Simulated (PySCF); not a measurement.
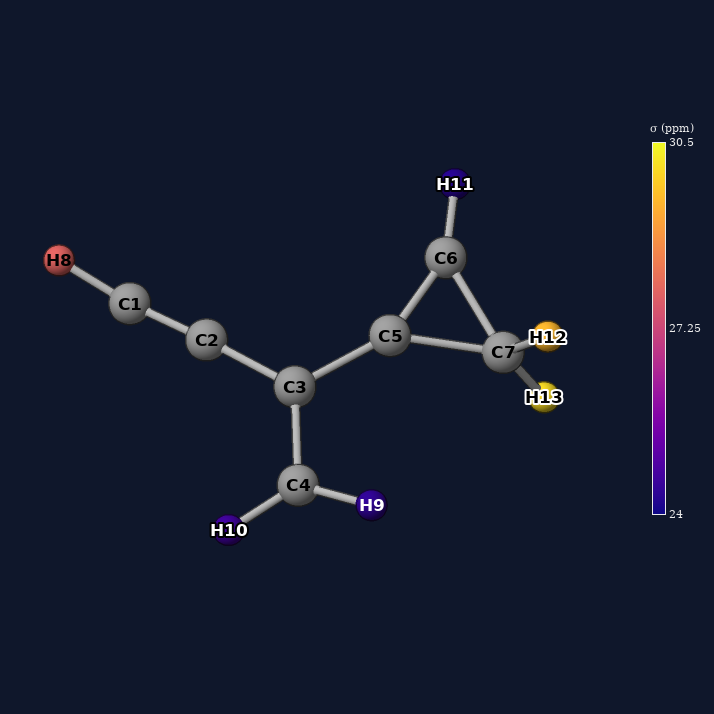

Atoms are coloured by their isotropic NMR shieldings (H only, the others grey). Geometry: a distorted geometry made from a computed GFN2-xTB structure, not a minimum. Method: GIAO PBE0/pcSseg-1 NMR shielding, non-relativistic, gas phase (PySCF 2.14.0).

Give the isotropic NMR shieldings of the H atoms atom by atom.

```json
{"atom": "H8", "σ (ppm)": "27.91"}
{"atom": "H9", "σ (ppm)": "24.43"}
{"atom": "H10", "σ (ppm)": "24.64"}
{"atom": "H11", "σ (ppm)": "24.29"}
{"atom": "H12", "σ (ppm)": "29.48"}
{"atom": "H13", "σ (ppm)": "30.05"}
```

Timing: the PBE0/pcSseg-1 NMR shielding run behind this (13 atoms in its input) took 16 s (wall time) on one thread (processor not recorded).
